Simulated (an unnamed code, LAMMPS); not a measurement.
# Liquid hydrogen fluoride at 273 K (98 atoms): cost and accuracy of settings, part 2 of 3

Aim: see how far forces, energy, pressure and gap of liquid hydrogen fluoride at 273 K (98 atoms) move when the settings change, and what each change costs. A setting counts as converged where the r.m.s. difference of forces stays under 1 % of the r.m.s. force.

unnamed code; Kohn-Sham DFT, PBE, PAW (set soft_2), plane waves.

The cell: 49 F and 49 H. The network of bonds at the start is that of the classical potential that made the cell. Sampling is at Γ alone, for a cell whose shortest periodic width is 12 Å.

So far. Step 4 (Functional PBEsol): Forces differ from the reference by 123 meV/Å r.m.s., 18 % of their size; the pressure by -0.46 GPa and the gap by +0.12 eV.

## (5) Cutoff 350 eV

The basis is cut, and this run measures the price in accuracy. It goes from 420 to 350 eV.

This step: Kohn-Sham DFT, PBE, PAW (set soft_2), plane waves (unnamed code).

The input, input.yaml:

```yaml
crystal:
  lattice:
    - [11.75571, 0.0, 0.0]
    - [0.0, 11.75571, 0.0]
    - [0.0, 0.0, 11.75571]
  atoms:
    [... the 98 atom lines of step 3 ...]
kpoints:
  mp_grid: { grid: [1, 1, 1] }
hamiltonian:
  xc: pbe
scf:
  occupations: { method: fixed }
output:
  forces: true
  stress: true
  populations: true
  dos:
    method: { smearing: { sigma: 0.08 } }
    de: 0.1
    projected: { site_lists: { F: [F], H: [H] } }
  eigenvalues: true
basis:
  ecutwfc: "350 eV"
```

On the command line:

```bash
$ dft run input.yaml --threads 4 --pin off --max-ram 8192MiB --backend cpu --events-out ev --progress --plain --runs-dir out
```

Numbers of over 12 decimals in the logs are rounded to 6 here.

What it wrote:

```text
Warning: basis.ecutwfc = 350 eV is below the records' recommended 420 eV, and the density's cutoff is lower with it unless basis.ecutrho_ratio is high enough to keep the records' density cutoff: compare with a run at a higher cutoff
[...]
Crystal: 98 atoms, lattice volume = 1624.601 Å³
Basis set: ecut = 350 eV, 24111 PW (Γ), exchange–correlation on 144×144×144 points (8 copies of the dense FFT grid, shifted against one another)
Bands: 294, of which v1, the nominal top of the filled ones, is band 196 counted from 1 (195 counted from 0)
Symmetry: 1 space group operations
[...]
k-points: 1
[...]
SCF iter   1: F=—  HF=-40391.023796 eV  |F-HF|=—  |Δ(HF+E_count)|=         —  Δρ=6.41e-3  dr2=2.54e-1  ethr=1.77e-3  ⟨swp⟩=4.0  Hψ=945  notcnv=0  defer=95
[...]
SCF iter   7: F=—  HF=-40390.927795 eV  |F-HF|=—  |Δ(HF+E_count)|=   5.35e-8  Δρ=7.08e-6  dr2=2.28e-7  ethr=7.08e-10  ⟨swp⟩=3.0  Hψ=399  notcnv=0  defer=91
SCF iter   8: F=-40390.927795 eV  HF=-40390.927795 eV  |F-HF|=1.93e-8  |Δ(HF+E_count)|=   7.19e-8  Δρ=1.97e-6  dr2=2.97e-8  ethr=2.55e-11  ⟨swp⟩=18.0  Hψ=2403  notcnv=0
SCF 1 converged in 8 iterations: F = -40390.927795 eV  dr2 = 2.97e-8
[...]
SCF converged after 8 iterations
Free energy (F): -40390.927795 eV
[...]
Internal energy: -40390.927795 eV  (E = F + TS)
E sigma→0 (E₀):  -40390.927795 eV
Fermi energy:    -5.902381 eV
[...]
Σ components = -40390.927795   (vs F -40390.927795, Δ=0.00e0)
--- Forces (eV/Å), atoms counted from 1 ---
  atom   1  F      0.92087488    -0.24922600    -0.73409799
  atom   2  H     -0.37652437     0.37940058     0.71412160
  atom   3  F      1.12724049    -0.50093006     0.57864113
  atom   4  H     -0.70941678     0.40815014    -0.56072649
[...]
atom  98  H     -0.01343053     0.09474839    -0.04526131
  max |Σ_I F_I| component: 5.07e-5 eV/Å
--- Stress (GPa, compression-positive) ---
        2.762787       0.363294      -0.613440
        0.363295       3.350930       0.102488
       -0.613440       0.102488       3.661227
  P = ⅓ Tr σ = 3.2583 GPa (32.583 kbar)
--- Band table (eV) ---
[...]
--- Löwdin populations: 98 sites ---
  site symbol       q [e]
     0      F      7.4322
     1      H      0.5014
     2      F      7.4199
[...]
97      H      0.5175
  spilling = 0.006506 (of n_electrons = 392.000000)
```

Wall time 5.4 s (4 threads of Intel Xeon 6975P-C (Granite Rapids), shared host); peak memory 1.3 GiB; 19 s of CPU time.

The program notes that the cutoff lies under the one recommended for these potentials.

Forces differ from the reference by 9.4 meV/Å r.m.s., 1.4 % of their size, over a tolerance of 1 %; the energy by +62 meV/atom and the pressure by -0.033 GPa.

## (6) Accuracy high

The program's preset is set to high. The cutoff stays at 420 eV, so this doesn't test the plane-wave basis.

input.yaml, the sections that differ from step 5:

```yaml
output:
  forces: true
  stress: true
  populations: intrinsic
  dos:
    method: { smearing: { sigma: 0.1 } }
    de: 0.1
    projected: { site_lists: { F: [F], H: [H] } }
  eigenvalues: true
accuracy: high
# crystal, kpoints, hamiltonian, scf: as in step 5
# basis: removed
```

What it wrote:

```text
[...]
Crystal: 98 atoms, lattice volume = 1624.601 Å³
Basis set: ecut = 420 eV, 31559 PW (Γ), exchange–correlation on 180×180×180 points (8 copies of the dense FFT grid, shifted against one another)
Bands: 294, of which v1, the nominal top of the filled ones, is band 196 counted from 1 (195 counted from 0)
Symmetry: 1 space group operations
[...]
k-points: 1
[...]
SCF iter   1: F=—  HF=-40397.064500 eV  |F-HF|=—  |Δ(HF+E_count)|=         —  Δρ=4.01e-3  dr2=2.24e-1  ethr=1.77e-3  ⟨swp⟩=5.0  Hψ=947  notcnv=0  defer=95
[...]
SCF iter  10: F=—  HF=-40396.985398 eV  |F-HF|=—  |Δ(HF+E_count)|=   1.01e-7  Δρ=4.21e-7  dr2=2.59e-9  ethr=6.50e-12  ⟨swp⟩=2.0  Hψ=398  notcnv=0
SCF iter  11: F=-40396.985398 eV  HF=-40396.985398 eV  |F-HF|=3.42e-10  |Δ(HF+E_count)|=   1.02e-8  Δρ=2.62e-7  dr2=6.86e-10  ethr=1.00e-12  ⟨swp⟩=7.0  Hψ=1090  notcnv=0
SCF 1 converged in 11 iterations: F = -40396.985398 eV  dr2 = 6.86e-10
[...]
SCF converged after 11 iterations
Free energy (F): -40396.985398 eV
[...]
Internal energy: -40396.985398 eV  (E = F + TS)
E sigma→0 (E₀):  -40396.985398 eV
Fermi energy:    -5.894878 eV
[...]
Σ components = -40396.985398   (vs F -40396.985398, Δ=0.00e0)
--- Forces (eV/Å), atoms counted from 1 ---
  atom   1  F      0.92722078    -0.25517564    -0.73600410
  atom   2  H     -0.37810735     0.37773828     0.70774279
  atom   3  F      1.12950717    -0.50589920     0.59488778
  atom   4  H     -0.70753718     0.41204901    -0.56564882
[...]
atom  98  H     -0.01604550     0.09173510    -0.05124144
  max |Σ_I F_I| component: 4.16e-6 eV/Å
--- Stress (GPa, compression-positive) ---
        2.796765       0.357883      -0.613206
        0.357883       3.377347       0.104967
       -0.613206       0.104967       3.699092
  P = ⅓ Tr σ = 3.2911 GPa (32.911 kbar)
--- Band table (eV) ---
[...]
--- intrinsic populations: 98 sites ---
  site symbol       q [e]
     0      F      7.4737
     1      H      0.5124
     2      F      7.4634
[...]
97      H      0.5285
  spilling = 0.000000 (of n_electrons = 392.000000)
```

Elapsed: 8.6 s, on 4 threads; peak memory 1.8 GiB.

Forces differ from the reference by 0.009 meV/Å r.m.s., 0.0013 % of their size, well within a tolerance of 1 %.

## (7) Functional LDA

LDA has no gradient correction and tends to overbind.

This step: Kohn-Sham DFT, LDA, PAW (set soft_2), plane waves (unnamed code).

input.yaml, the sections that differ from step 6:

```yaml
hamiltonian:
  xc: lda
output:
  forces: true
  stress: true
  populations: true
  dos:
    method: { smearing: { sigma: 0.08 } }
    de: 0.1
    projected: { site_lists: { F: [F], H: [H] } }
  eigenvalues: true
# crystal, kpoints, scf: as in step 6
# accuracy: removed
```

What it wrote:

```text
[...]
Crystal: 98 atoms, lattice volume = 1624.601 Å³
Basis set: ecut = 420 eV, 31559 PW (Γ)
Bands: 294, of which v1, the nominal top of the filled ones, is band 196 counted from 1 (195 counted from 0)
Symmetry: 1 space group operations
[...]
k-points: 1
[...]
SCF iter   1: F=—  HF=-39668.971223 eV  |F-HF|=—  |Δ(HF+E_count)|=         —  Δρ=6.92e-3  dr2=5.07e-1  ethr=1.77e-3  ⟨swp⟩=5.0  Hψ=947  notcnv=0  defer=95
[...]
SCF iter   8: F=—  HF=-39668.876302 eV  |F-HF|=—  |Δ(HF+E_count)|=   1.11e-5  Δρ=6.56e-6  dr2=4.53e-7  ethr=3.41e-10  ⟨swp⟩=3.0  Hψ=427  notcnv=0  defer=95
SCF iter   9: F=-39668.876304 eV  HF=-39668.876303 eV  |F-HF|=3.48e-7  |Δ(HF+E_count)|=   1.10e-6  Δρ=1.41e-6  dr2=3.48e-8  ethr=2.55e-11  ⟨swp⟩=18.0  Hψ=2543  notcnv=0
SCF 1 converged in 9 iterations: F = -39668.876304 eV  dr2 = 3.48e-8
[...]
SCF converged after 9 iterations
Free energy (F): -39668.876304 eV
[...]
Internal energy: -39668.876304 eV  (E = F + TS)
E sigma→0 (E₀):  -39668.876304 eV
Fermi energy:    -6.160025 eV
[...]
Σ components = -39668.876304   (vs F -39668.876304, Δ=0.00e0)
--- Forces (eV/Å), atoms counted from 1 ---
  atom   1  F      0.96055500    -0.01055216    -1.09455864
  atom   2  H     -0.55260102     0.30643090     1.08300814
  atom   3  F      0.99040192    -0.70205117     0.96582654
  atom   4  H     -0.83662020     0.61958502    -0.95120306
[...]
atom  98  H     -0.14677443    -0.01713221    -0.36287006
  max |Σ_I F_I| component: 5.33e-4 eV/Å
--- Stress (GPa, compression-positive) ---
        1.739248       0.289583      -0.556211
        0.289583       2.129114       0.208777
       -0.556211       0.208777       2.216191
  P = ⅓ Tr σ = 2.0282 GPa (20.282 kbar)
--- Band table (eV) ---
[...]
--- Löwdin populations: 98 sites ---
  site symbol       q [e]
     0      F      7.4246
     1      H      0.5074
     2      F      7.4125
[...]
97      H      0.5243
  spilling = 0.006676 (of n_electrons = 392.000000)
```

Run time: 7.1 s. Hardware: 4 threads; peak memory 1.5 GiB; 26 s of CPU time.

Forces differ from the reference by 253 meV/Å r.m.s., 37 % of their size; the pressure by -1.3 GPa and the gap by -0.034 eV.

## (8) Changed: scf.convergence.dr2_threshold = 1e-11

Changed here: scf.convergence.dr2_threshold = 1e-11.

This step: Kohn-Sham DFT, PBE, PAW (set soft_2), plane waves (unnamed code).

input.yaml, the sections that differ from step 7:

```yaml
hamiltonian:
  xc: pbe
scf:
  occupations: { method: fixed }
  convergence: { dr2_threshold: 1.0e-11 }
output:
  forces: true
  stress: true
  populations: true
  dos:
    method: { smearing: { sigma: 0.15 } }
    de: 0.1
    projected: { site_lists: { F: [F], H: [H] } }
  eigenvalues: true
# crystal, kpoints: as in step 7
```

What it wrote:

```text
[...]
Crystal: 98 atoms, lattice volume = 1624.601 Å³
Basis set: ecut = 420 eV, 31559 PW (Γ), exchange–correlation on 160×160×160 points (8 copies of the dense FFT grid, shifted against one another)
Bands: 294, of which v1, the nominal top of the filled ones, is band 196 counted from 1 (195 counted from 0)
Symmetry: 1 space group operations
[...]
k-points: 1
[...]
SCF iter   1: F=—  HF=-40397.064548 eV  |F-HF|=—  |Δ(HF+E_count)|=         —  Δρ=4.01e-3  dr2=2.24e-1  ethr=1.77e-3  ⟨swp⟩=5.0  Hψ=947  notcnv=0  defer=95
[...]
SCF iter  12: F=—  HF=-40396.985398 eV  |F-HF|=—  |Δ(HF+E_count)|=  5.17e-10  Δρ=4.59e-8  dr2=3.11e-11  ethr=1.00e-12  ⟨swp⟩=3.0  Hψ=399  notcnv=0  defer=96
SCF iter  13: F=-40396.985398 eV  HF=-40396.985398 eV  |F-HF|=1.46e-11  |Δ(HF+E_count)|=  1.24e-10  Δρ=1.87e-8  dr2=3.79e-12  ethr=1.00e-12  ⟨swp⟩=21.0  Hψ=2599  notcnv=0
SCF 1 converged in 13 iterations: F = -40396.985398 eV  dr2 = 3.79e-12
[...]
SCF converged after 13 iterations
Free energy (F): -40396.985398 eV
[...]
Internal energy: -40396.985398 eV  (E = F + TS)
E sigma→0 (E₀):  -40396.985398 eV
Fermi energy:    -5.894879 eV
[...]
Σ components = -40396.985398   (vs F -40396.985398, Δ=0.00e0)
--- Forces (eV/Å), atoms counted from 1 ---
  atom   1  F      0.92721708    -0.25517603    -0.73600029
  atom   2  H     -0.37810529     0.37773928     0.70774044
  atom   3  F      1.12950319    -0.50589646     0.59488597
  atom   4  H     -0.70753585     0.41204717    -0.56564582
[...]
atom  98  H     -0.01604598     0.09173452    -0.05124190
  max |Σ_I F_I| component: 7.88e-6 eV/Å
--- Stress (GPa, compression-positive) ---
        2.796763       0.357884      -0.613207
        0.357884       3.377343       0.104966
       -0.613207       0.104966       3.699086
  P = ⅓ Tr σ = 3.2911 GPa (32.911 kbar)
--- Band table (eV) ---
[...]
--- Löwdin populations: 98 sites ---
  site symbol       q [e]
     0      F      7.4275
     1      H      0.5042
     2      F      7.4153
[...]
97      H      0.5201
  spilling = 0.006770 (of n_electrons = 392.000000)
```

It took 8.5 s on 4 threads; peak memory 1.7 GiB; 31 s of CPU time.

Forces differ from the reference by 0.009 meV/Å r.m.s., 0.0013 % of their size, well within a tolerance of 1 %.

## (9) What each setting buys

Each row is set against the plane-wave reference (Kohn-Sham DFT, PBE, PAW (set soft_2), plane waves; r.m.s. force component 0.690 eV/Å). Energies are set beside the reference only for runs with its functional, potentials and electron count. The program adds a Pulay correction for the finite basis to its stress, so pressure follows the cutoff otherwise than in a code without one. Times are for 4 threads of Intel Xeon 6975P-C (Granite Rapids), shared host. The reference's time includes ELF and grids, which some other runs skip.

```
                                  run  Δ force, r.m.s. (meV/Å)  share of r.m.s. force (%)  Δ energy (meV/atom)  Δ pressure (GPa)  Δ gap (eV)  cycles   time  host memory (GiB)
                            reference                        -                          -                    -                 -           -       9  7.7 s                1.6
                    functional PBEsol                      123                       17.9                    -            -0.460       0.123       9  7.1 s                1.7
                        cutoff 350 eV                     9.39                       1.36                 61.8           -0.0327     -0.0012       8  5.4 s                1.3
                        accuracy high                    0.009                     0.0013                    0                 0      1.0e-4      11  8.6 s                1.8
                       functional LDA                      253                       36.7                    -             -1.26     -0.0343       9  7.1 s                1.5
scf.convergence.dr2_threshold = 1e-11                    0.009                     0.0013                    0                 0      1.0e-4      13  8.5 s                1.7
```

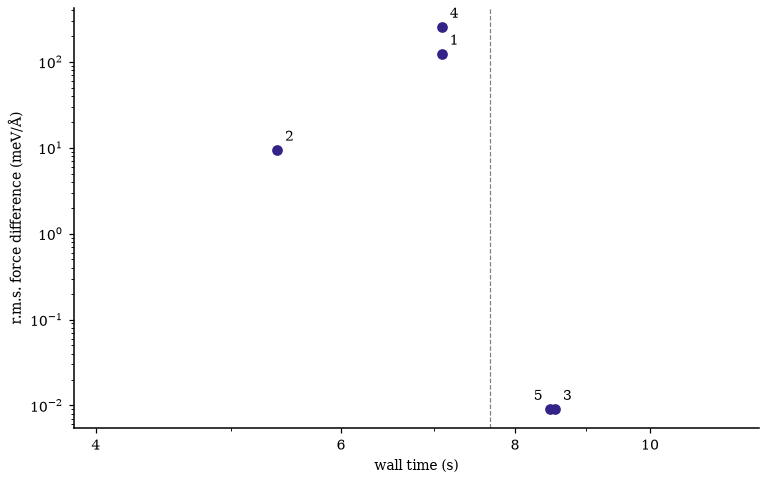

Force difference from the reference against wall time; the dashed line marks the reference's time. Points: 1 functional PBEsol; 2 cutoff 350 eV; 3 accuracy high; 4 functional LDA; 5 scf.convergence.dr2_threshold = 1e-11.

## (10) What the reference run shows

The comparisons rest on this run, so its electronic structure is set out here.

Length of the force by element:

| element | coordination | atoms | mean length of the force (eV/Å) | spread | least | most |
| --- | --- | --- | --- | --- | --- | --- |
| F | all | 49 | 1.22 | 0.541 | 0.426 | 2.82 |
| H | all | 49 | 0.870 | 0.573 | 0.106 | 2.93 |

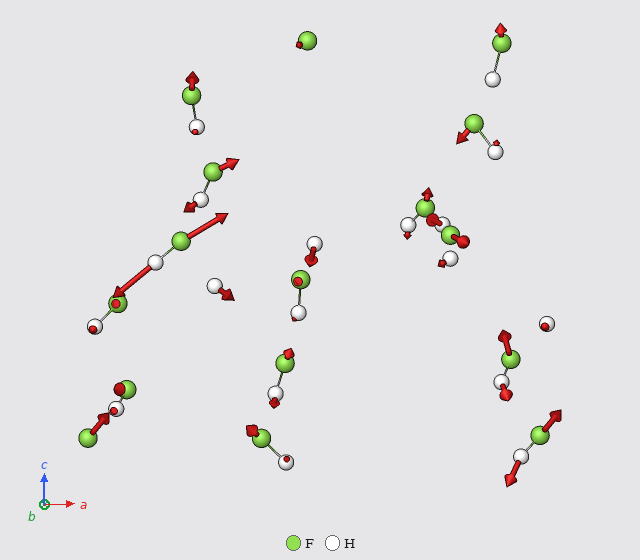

Forces as arrows; the longest in the cell is 2.93 eV/Å. Drawn is a slice 4 Å thick, seen along the normal of the ac plane. Bonds to atoms that aren't drawn are left out.

Intrinsic-atomic-orbital charges by element:

```csv
element,coordination,atoms,mean charge (e),spread,least,most
F,all,49,-0.484,0.0221,-0.537,-0.441
H,all,49,0.484,0.007,0.471,0.505
```

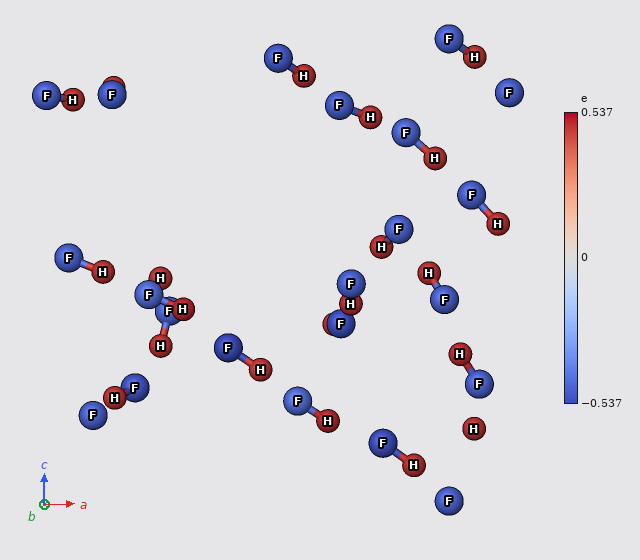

Atoms coloured by intrinsic-atomic-orbital charge. Drawn is a slice 5 Å thick, seen along the normal of the ac plane. Bonds to atoms that aren't drawn are left out.

Density of states as counts of states in windows of 1 eV (from the Fermi level), total and the larger projections:

| from (eV) | to (eV) | total | F p | H s |
| --- | --- | --- | --- | --- |
| -18 | -9 | 0.0 | 0.0 | 0.0 |
| -9 | -8 | 8.9 | 6.6 | 1.9 |
| -8 | -7 | 15.8 | 11.7 | 3.1 |
| -7 | -6 | 18.2 | 13.8 | 3.0 |
| -6 | -5 | 11.0 | 8.8 | 1.3 |
| -5 | -4 | 15.4 | 12.9 | 1.3 |
| -4 | -3 | 15.2 | 13.4 | 0.8 |
| -3 | -2 | 33.3 | 32.2 | 0.4 |
| -2 | -1 | 108.6 | 107.9 | 0.2 |
| -1 | 0 | 66.1 | 65.8 | 0.1 |
| 0 | 1 | 1.4 | 1.4 | 0.0 |
| 1 | 5 | 0.0 | 0.0 | 0.0 |

With fixed occupations the program's Fermi level is the highest filled level; weight inside the gap is the broadening of levels at its edges.

Between -24 and -18 eV lie 98 more states.

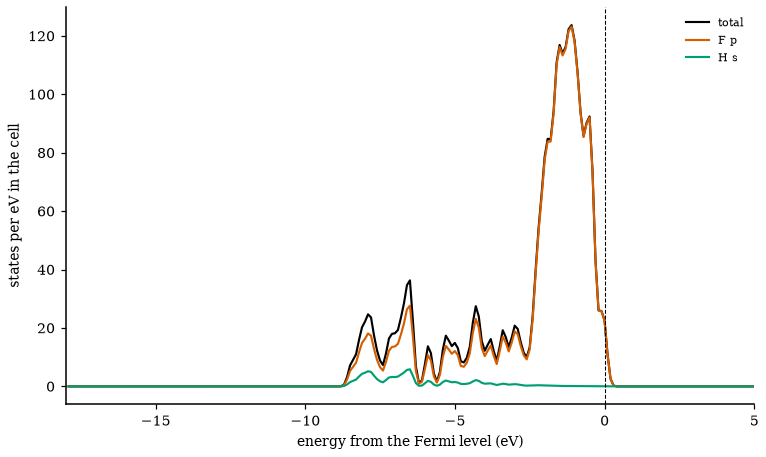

Total and projected density of states, with the broadening of the input.

The levels nearest the highest filled one (over half full), pooled over k-points and spins:

| level less the highest filled one (eV) | occupation |
| --- | --- |
| -0.379 | 2 |
| -0.320 | 2 |
| -0.169 | 2 |
| -0.0761 | 2 |
| -0.0367 | 2 |
| 0 | 2 |
| 7.10 | 0 |
| 8.33 | 0 |
| 8.38 | 0 |
| 8.42 | 0 |
| 8.45 | 0 |
| 8.51 | 0 |

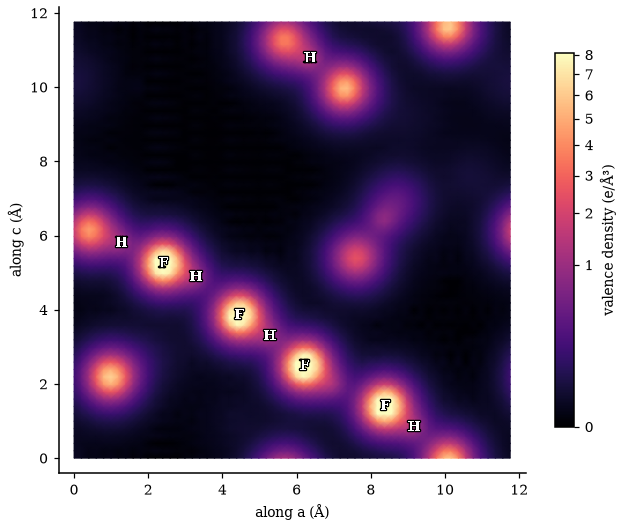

Valence density in the ac plane at fractional y = 0.376, with atoms of F and H within 0.2 Å of it. It is the smooth field of the valence electrons, not physical close to the nuclei. The colour scale is stretched toward low values.

(Part 2 of 3 ends here.)

[Logs are printed without paths, hosts, clocks, repeated set-up lines and the standing remarks that a program may print on its own settings, such as how far it seeks lower states.]

[Hosts, paths, dates, database ids (printed as entryN), source tags and the programs' standing remarks are cut or masked in the printed files.]
